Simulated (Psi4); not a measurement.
C2H3P: excited-state calculation

System: C2H3P (ethynylphosphane).
Method: TDDFT (CAM-B3LYP)/def2-TZVPD, RKS (Psi4 1.11).

The geometry comes from this level: GFN2-xTB.

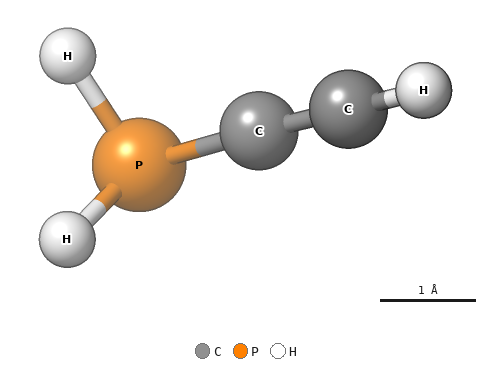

*The structure as given in the input (ball-and-stick view, seen at a tilt).*

Bond lengths as drawn: C–C 1.20 Å, C–H 1.05 Å, C–P 1.76 Å and H–P 1.40 Å.

**Input (job.dat)**
```python
memory 1.6 GB

molecule m {
  0 1
  C     -2.49003542    -1.66830691    -0.23400479
  C     -0.45767277    -0.69027916     0.03620715
  P      2.63212393     0.44263055     0.55996365
  H     -4.29364673    -2.44861263    -0.51755819
  H      2.76287408     1.76819784    -1.72851359
  H      1.84637581     2.59635141     1.88388687
  units au
  symmetry c1
}

set basis def2-TZVPD
set puream true
set scf_type df
set dft_radial_points 99
set dft_spherical_points 590
set df_basis_scf def2-universal-jfit
set save_jk true

from psi4.driver.procrouting.response.scf_response import tdscf_excitations
e_tot, wfn = energy("cam-b3lyp", return_wfn=True)
states = tdscf_excitations(wfn, states=4, tda=False)
```

Hardware: 1 thread of AMD EPYC (Zen 5), 16 GiB of memory available, shared host.

Launch command:
```bash
psi4 -i job.dat -o job.out -n 1
```

**Output**
```
Psi4 1.11 release

   => Loading Basis Set <=

    Name: DEF2-TZVPD
    Role: ORBITAL
    Keyword: BASIS

         ---------------------------------------------------------
                                   SCF
                              RKS Reference
                        1 Threads,   1525 MiB Core
         ---------------------------------------------------------

  ==> Geometry <==

    Molecular point group: c1
    Full point group: C1

    Geometry (in Bohr), charge = 0, multiplicity = 1:

       Center              X                  Y                   Z               Mass
    ------------   -----------------  -----------------  -----------------  -----------------
         C           -3.291321084123    -1.449983222882    -0.485837305751    12.000000000000
         C           -1.258958434123    -0.471955472882    -0.215625365751    12.000000000000
         P            1.830838265877     0.660954237118     0.308131134249    30.973761998420
         H           -5.094932394123    -2.230288942882    -0.769390705751     1.007825032230
         H            1.961588415877     1.986521527118    -1.980346105751     1.007825032230
         H            1.045090145877     2.814675097118     1.632054354249     1.007825032230

  Running in c1 symmetry.

  Rotational constants: A =      4.42567  B =      0.17269  C =      0.17215 [cm^-1]
  Rotational constants: A = 132678.18434  B =   5177.05969  C =   5160.93330 [MHz]
  Nuclear repulsion =   81.757481195485298

  Charge       = 0
  Multiplicity = 1
  Electrons    = 30
  Nalpha       = 15
  Nbeta        = 15

  ==> Algorithm <==

  SCF Algorithm Type is DF.
  DIIS enabled.
  MOM disabled.
  Fractional occupation disabled.
  Guess Type is SAD.
  Energy threshold   = 1.00e-06
  Density threshold  = 1.00e-06
  Integral threshold = 1.00e-12

  ==> Primary Basis <==

  Basis Set: DEF2-TZVPD
    Blend: DEF2-TZVPD
    Number of shells: 56
    Number of basis functions: 144
    Number of Cartesian functions: 162
    Spherical Harmonics?: true
    Max angular momentum: 3

  ==> DFT Potential <==

   => LibXC <=

    Version 7.1.2

   => Composite Functional: CAM-B3LYP <=

    CAM-B3LYP Hyb-GGA Exchange-Correlation Functional

    Deriv               =              1
    GGA                 =           TRUE
    Meta                =          FALSE

    Exchange Hybrid     =           TRUE
    MP2 Hybrid          =          FALSE

   => Exchange Functionals <=

    0.3500         Becke 88 [omega = 0.3300]
    0.4600   Short-range recipe for B88 functional - erf [omega = 0.3300]

   => Exact (HF) Exchange <=

    0.4600            HF,LR [omega = 0.3300]
    0.1900               HF

   => Correlation Functionals <=

    0.1900   Vosko, Wilk & Nusair (VWN5)
    0.8100   Lee, Yang & Parr

   => LibXC Density Thresholds  <==

    XC_HYB_GGA_XC_CAM_B3LYP:  1.00E-14

   => Molecular Quadrature <=

    Radial Scheme          =       TREUTLER
    Pruning Scheme         =           NONE
    Nuclear Scheme         =       TREUTLER

    Blocking Scheme        =         OCTREE
    BS radius alpha        =              1
    Pruning alpha          =              1
    Radial Points          =             99
    Spherical Points       =            590
    Total Points           =         337355
    Total Blocks           =           2471
    Max Points             =            256
    Max Functions          =            142
    Weights Tolerance      =       1.00E-15

   => Loading Basis Set <=

    Name: DEF2-UNIVERSAL-JFIT
    Role: JKFIT
    Keyword: DF_BASIS_SCF

  ==> Integral Setup <==

  DFHelper Memory: AOs need 0.088 GiB; user supplied 0.088 GiB.
  SCF_SUBTYPE=INCORE selected. In-core MEM_DF algorithm will be used.
  Using in-core AOs.

  ==> MemDFJK: Density-Fitted J/K Matrices <==

    J tasked:                   Yes
    K tasked:                   Yes
    wK tasked:                  Yes
    Omega:                3.300E-01
    Memory [MiB]:                90
    Algorithm:                 Core
    Schwarz Cutoff:           1E-12
    Mask sparsity (%):       0.8295
    Fitting Condition:        1E-10

   => Auxiliary Basis Set <=

  Basis Set: DEF2-UNIVERSAL-JFIT
    Blend: DEF2-UNIVERSAL-JFIT
    Number of shells: 62
    Number of basis functions: 182
    Number of Cartesian functions: 221
    Spherical Harmonics?: true
    Max angular momentum: 4

  Cached 50.0% of DFT collocation blocks in 0.602 [GiB].

  Minimum eigenvalue in the overlap matrix is 9.4635834499E-07.
  Reciprocal condition number of the overlap matrix is 1.0783739671E-07.
    Using symmetric orthogonalization.

  ==> Pre-Iterations <==

  SCF Guess: Superposition of Atomic Densities via on-the-fly atomic UHF (no occupation information).

   -------------------------
    Irrep   Nso     Nmo
   -------------------------
     A        144     144
   -------------------------
    Total     144     144
   -------------------------

  ==> Iterations <==

                           Total Energy        Delta E     RMS |[F,P]|

   @DF-RKS iter SAD:  -418.20858000722956   -4.18209e+02   0.00000e+00
   @DF-RKS iter   1:  -418.67350729961714   -4.64927e-01   4.43242e-03 DIIS/ADIIS
   @DF-RKS iter   2:  -418.71159148747671   -3.80842e-02   3.71264e-03 DIIS/ADIIS
   @DF-RKS iter   3:  -418.86855479599683   -1.56963e-01   4.51933e-04 DIIS/ADIIS
   @DF-RKS iter   4:  -418.87031991283902   -1.76512e-03   1.93852e-04 DIIS/ADIIS
   @DF-RKS iter   5:  -418.87055024222593   -2.30329e-04   1.25800e-04 DIIS/ADIIS
   @DF-RKS iter   6:  -418.87070902884165   -1.58787e-04   1.12080e-05 DIIS
   @DF-RKS iter   7:  -418.87071193306934   -2.90423e-06   2.61219e-06 DIIS
   @DF-RKS iter   8:  -418.87071205948013   -1.26411e-07   4.67861e-07 DIIS
  Energy and wave function converged.

  ==> Post-Iterations <==

   Electrons on quadrature grid:
      Ntotal   =   29.9999997752 ; deviation = -2.248e-07

    Orbital Energies [Eh]
    ---------------------

    Doubly Occupied:

       1A    -77.170387     2A    -10.253865     3A    -10.250197
       4A     -6.589507     5A     -4.728463     6A     -4.725003
       7A     -4.723015     8A     -0.848047     9A     -0.751530
      10A     -0.611904    11A     -0.503042    12A     -0.473991
      13A     -0.398162    14A     -0.353695    15A     -0.318435

    Virtual:

      16A      0.028637    17A      0.032304    18A      0.044515
      19A      0.056944    20A      0.068442    21A      0.087190
      22A      0.111967    23A      0.128977    24A      0.131085
      25A      0.141336    26A      0.150046    27A      0.150802
      28A      0.186940    29A      0.215327    30A      0.227479
      31A      0.229121    32A      0.241566    33A      0.242259
      34A      0.247280    35A      0.251861    36A      0.278040
      37A      0.289104    38A      0.295555    39A      0.296583
      40A      0.330435    41A      0.330999    42A      0.341019
      43A      0.351565    44A      0.365963    45A      0.400837
      46A      0.401804    47A      0.404458    48A      0.428412
      49A      0.437222    50A      0.451750    51A      0.458533
      52A      0.468045    53A      0.512775    54A      0.542716
      55A      0.602369    56A      0.621682    57A      0.623332
      58A      0.647071    59A      0.647857    60A      0.655561
      61A      0.692354    62A      0.720035    63A      0.723606
      64A      0.741270    65A      0.761028    66A      0.809003
      67A      0.843017    68A      0.869892    69A      0.928320
      70A      0.947717    71A      1.022443    72A      1.038374
      73A      1.086849    74A      1.092795    75A      1.099403
      76A      1.297482    77A      1.302866    78A      1.340868
      79A      1.368596    80A      1.395172    81A      1.407526
      82A      1.463175    83A      1.494679    84A      1.501448
      85A      1.511342    86A      1.526023    87A      1.561427
      88A      1.639879    89A      1.643014    90A      1.740519
      91A      1.800347    92A      1.826594    93A      1.840099
      94A      1.881110    95A      1.908717    96A      1.916643
      97A      1.968568    98A      1.981711    99A      1.982568
     100A      2.056776   101A      2.221378   102A      2.246078
     103A      2.262613   104A      2.299785   105A      2.501689
     106A      2.549425   107A      2.594154   108A      2.595601
     109A      2.612181   110A      2.660771   111A      2.675921
     112A      2.702846   113A      2.797790   114A      2.884308
     115A      2.907315   116A      2.939089   117A      2.954982
     118A      3.007783   119A      3.011245   120A      3.044938
     121A      3.055454   122A      3.153624   123A      3.170832
     124A      3.192245   125A      3.257075   126A      3.270351
     127A      3.277641   128A      3.289807   129A      3.714828
     130A      3.765453   131A      3.775611   132A      3.916606
     133A      3.918715   134A      4.384937   135A      4.845814
     136A      4.849784   137A      5.094710   138A      5.471222
     139A      7.523572   140A      7.537171   141A      7.996145
     142A     15.538246   143A     22.536382   144A     23.179069

    Final Occupation by Irrep:
              A
    DOCC [    15 ]
    NA   [    15 ]
    NB   [    15 ]

  @DF-RKS Final Energy:  -418.87071205948013

   => Energetics <=

    Nuclear Repulsion Energy =             81.7574811954852976
    One-Electron Energy =                -737.7624034942489288
    Two-Electron Energy =                 263.4110394781384912
    DFT Exchange-Correlation Energy =     -26.2768292388550044
    Empirical Dispersion Energy =           0.0000000000000000
    VV10 Nonlocal Energy =                  0.0000000000000000
    Total Energy =                       -418.8707120594801268

Computation Completed

Properties will be evaluated at   0.000000,   0.000000,   0.000000 [a0]

Properties computed using the SCF density matrix

 Multipole Moments:

 ------------------------------------------------------------------------------------
     Multipole            Electronic (a.u.)      Nuclear  (a.u.)        Total (a.u.)
 ------------------------------------------------------------------------------------

 L = 1.  Multiply by 2.5417464519 to convert [e a0] to [Debye]
 Dipole X            :          1.7962459           -1.9273570           -0.1311111
 Dipole Y            :         -0.7639443            0.9535891            0.1896448
 Dipole Z            :          0.6275232           -0.7044915           -0.0769683
 Magnitude           :                                                    0.2430625

 ------------------------------------------------------------------------------------

	total time  =         11 seconds =       0.18 minutes

******************************************************************************************
**********                               WARNING                                **********
**********       The names of excited state variables changed between 1.5       **********
**********     and 1.6. For a quick solution, remove the symmetry specifier     **********
**********   from the variable name. For full details, see 'Notes on Psivars'   **********
**********                        in the documentation.                         **********
******************************************************************************************

         ---------------------------------------------------------
                         TDSCF excitation energies
         ---------------------------------------------------------

  ==> Options <==

     Residual threshold  : 1.0000e-04
     Initial guess       : denominators
     Reference           : RHF
     Solver type         : RPA (Hamiltonian)

  ==> Requested Excitations <==

      4 singlet states with A symmetry

  ==> Seeking the lowest 4 singlet states with A symmetry

                        Generalized Hamiltonian Solver

  ==> Options <==

    Max number of iterations        = 60
    Eigenvector tolerance           = 1.0000e-04
    Max number of expansion vectors = 800

  => Iterations <=
                              Max[D[value]]     Max[|R|]   # vectors
  HamiltonianSolver iter   1:   2.51489e-01  1.22957e-01     16
  HamiltonianSolver iter   2:   9.41735e-03  5.34713e-02     24
  HamiltonianSolver iter   3:   6.73157e-04  1.78600e-02     32
  HamiltonianSolver iter   4:   5.52761e-05  5.01844e-03     40
  HamiltonianSolver iter   5:   3.52499e-06  1.32732e-03     48
  HamiltonianSolver iter   6:   1.52980e-07  3.77260e-04     56
  HamiltonianSolver iter   7:   5.03864e-08  9.04691e-05     62      Converged

******************************************************************************************
**********                               WARNING                                **********
**********  Length-gauge rotatory strengths are **NOT** gauge-origin invariant  **********
******************************************************************************************

                                    Excitation Energy         Total Energy        Oscillator Strength             Rotatory Strength
     #   Sym: GS->ES (Trans)        au              eV              au          au (length)    au (velocity)    au (length)    au (velocity)
    ---- -------------------- --------------- --------------- --------------- --------------- --------------- --------------- ---------------
     1        A->A (1 A)       0.20472         5.57080        -418.66599       0.0074          0.0075          0.0014          0.0014
     2        A->A (1 A)       0.22493         6.12060        -418.64578       0.0258          0.0260          0.0013          0.0013
     3        A->A (1 A)       0.23899         6.50332        -418.63172       0.0130          0.0128         -0.0042         -0.0042
     4        A->A (1 A)       0.24169         6.57676        -418.62902       0.0017          0.0016          0.0006          0.0006

Contributing excitations and de-excitations
Only contributions with abs(coeff) > 1.00e-01 will be printed:

Excited State    1 (1 A):   0.20472 au   222.56 nm f = 0.0074
  Sums of squares: Xssq =  1.002383e+00; Yssq =  2.383322e-03; Xssq - Yssq =  1.000000e+00
     13a  ->  17a     0.188573 ( 3.556%)
     13a  ->  21a    -0.119025 ( 1.417%)
     15a  ->  17a    -0.925264 (85.611%)
     15a  ->  21a     0.243254 ( 5.917%)

Excited State    2 (1 A):   0.22493 au   202.57 nm f = 0.0258
  Sums of squares: Xssq =  1.001525e+00; Yssq =  1.525028e-03; Xssq - Yssq =  1.000000e+00
     13a  ->  20a     0.128382 ( 1.648%)
     14a  ->  17a     0.501228 (25.123%)
     14a  ->  21a    -0.171621 ( 2.945%)
     15a  ->  16a    -0.571758 (32.691%)
     15a  ->  18a     0.532991 (28.408%)
     15a  ->  19a     0.143044 ( 2.046%)
     15a  ->  20a    -0.200257 ( 4.010%)

Excited State    3 (1 A):   0.23899 au   190.65 nm f = 0.0130
  Sums of squares: Xssq =  1.000637e+00; Yssq =  6.370365e-04; Xssq - Yssq =  1.000000e+00
     13a  ->  19a    -0.104946 ( 1.101%)
     14a  ->  17a     0.369441 (13.649%)
     14a  ->  21a    -0.119492 ( 1.428%)
     15a  ->  16a     0.759145 (57.630%)
     15a  ->  18a     0.215795 ( 4.657%)
     15a  ->  20a    -0.404853 (16.391%)

Excited State    4 (1 A):   0.24169 au   188.52 nm f = 0.0017
  Sums of squares: Xssq =  1.001665e+00; Yssq =  1.665194e-03; Xssq - Yssq =  1.000000e+00
     14a  ->  16a    -0.365884 (13.387%)
     14a  ->  18a     0.641228 (41.117%)
     14a  ->  19a     0.252349 ( 6.368%)
     14a  ->  20a    -0.574786 (33.038%)
     14a  ->  33a     0.114876 ( 1.320%)
     15a  ->  17a    -0.116598 ( 1.360%)

******************************************************************************************
**********                               WARNING                                **********
**********       The names of excited state variables changed between 1.5       **********
**********     and 1.6. For a quick solution, remove the symmetry specifier     **********
**********   from the variable name. For full details, see 'Notes on Psivars'   **********
**********                        in the documentation.                         **********
******************************************************************************************

    Psi4 run time: 0:01:13.00
```

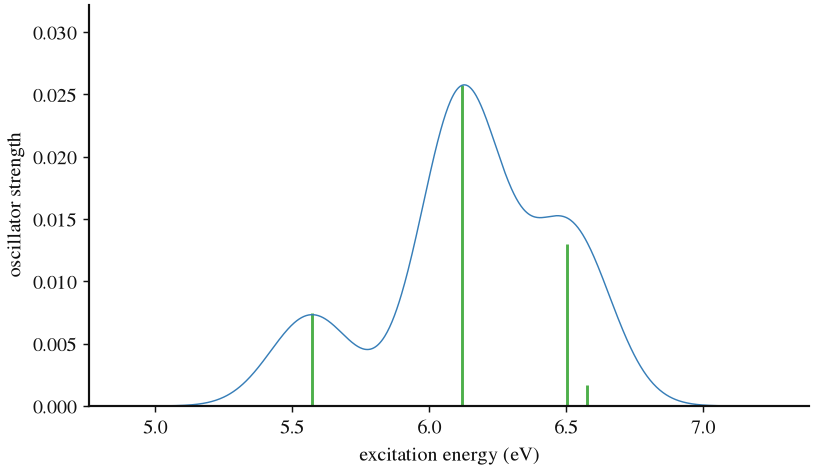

*Computed excitations as sticks (degenerate states added up, dark ones marked on the axis), with a Gaussian envelope of 0.35 eV full width at half maximum, scaled to the tallest.*

Of the 4 states the lowest lies at 5.57 eV (f = 0.007); the strongest line is at 6.12 eV, or 203 nm (f = 0.026).

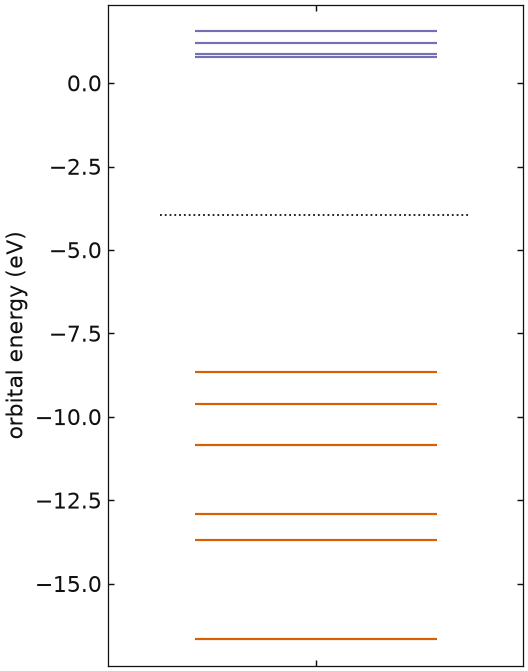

*Orbital energies near the frontier; the dotted line parts filled from empty levels, and levels within 0.02 eV of each other stand side by side.*

Highest filled −8.67 eV, lowest empty 0.78 eV, 9.45 eV apart.

**Key numbers**

- outcome: converged
- total energy: −418.870712 hartree
- basis functions: 144
- HOMO: −8.67 eV
- LUMO: 0.78 eV
- dipole moment: 0.62 D
- lowest excitation: 5.57 eV
- wall time: 74 s
- peak memory: 0.94 GiB

These settings are looser than, or depart from, a standard set-up, so the numbers are not reference values for this system. The record of the run, not the program, notes: Coulomb fitting set used for exchange.
